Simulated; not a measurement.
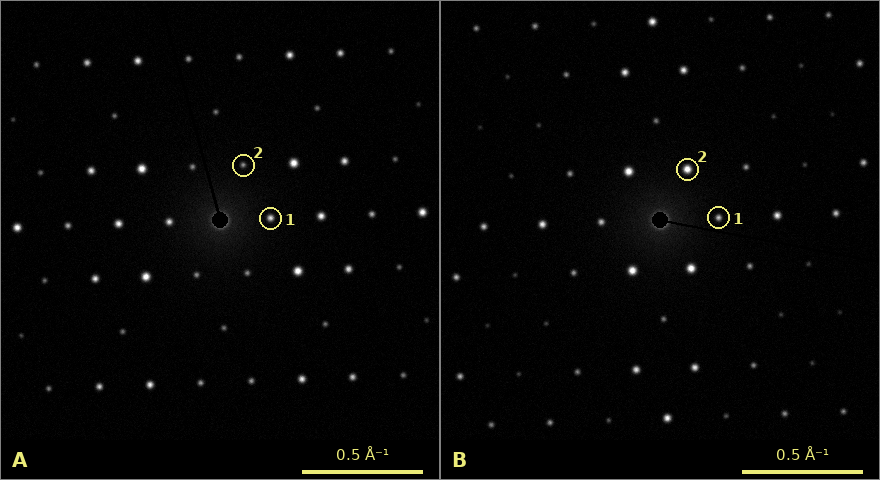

Kinematic electron diffraction patterns (200 kV, B = 0.5 Å², same scale) along [001] of the run's own cell, for the start and the end of one relaxation of GeH2Pd2 with DFT, PAW plane waves, r2scan. k mesh 5×5×3. The start is a generated model structure, and the relaxation ends in the nearest stationary point of its symmetry, not necessarily the ground state. Spot 1 is 0 -1 0 and spot 2 is 1 -1 0 in both.

Start structure:

```
CELL_PARAMETERS angstrom
0.00000 4.81987 0.00000
4.18773 -2.40993 0.00000
1.56884 0.00000 -6.44542
ATOMIC_POSITIONS crystal
H 0.49104 0.70288 0.64786
H 0.78816 0.29712 0.85214
H 0.50896 0.29712 0.35214
H 0.21184 0.70288 0.14786
Pd 0.26880 0.26626 0.99699
Pd 0.00254 0.73374 0.50301
Pd 0.73120 0.73374 0.00301
Pd 0.99746 0.26626 0.49699
Ge 0.13450 0.00000 0.75000
Ge 0.86550 0.00000 0.25000
```

Question: Which pattern belongs to the start structure, and which to the relaxed one?

Answer: B is the start: its cell gives d(1) = 4.069 Å, d(2) = 4.147 Å and an angle of 59.4°. A is the relaxed structure, with d(1) = 4.715 Å (+15.9 %), d(2) = 4.005 Å (-3.4 %) and 64.9°.

Question: Name reflections whose intensity changes strongly on relaxation.

Answer: 1 2 0 goes from 0.66 to 38 % of the strongest spot; 1 -1 0 goes from 100 to 6 % of the strongest spot; 1 1 0 goes from 7.9 to 100 % of the strongest spot.

Question: What did the relaxation do to the structure and the energy?

Answer: The volume changed by -12.3 % to 11.42 Å³ an atom; with the mean shift removed, the atoms moved by up to 1.59 Å relative to the cell; the space group stayed C2/c (No. 15); the free energy fell by 1200 meV an atom. Relaxed cell: a = 4.424 Å, b = 5.806 Å, c = 5.473 Å, α = 63.77°, β = 90.00°, γ = 112.40°.

Cost: the run behind this (10 atoms in its input) needed 3.7 min (wall time) on 2 threads (processor not recorded). The command was `dft run input.yaml --threads 2 --pin off --max-ram 2560MiB --backend cpu --events-out ev --progress --plain --runs-dir out`. The program was a development build.
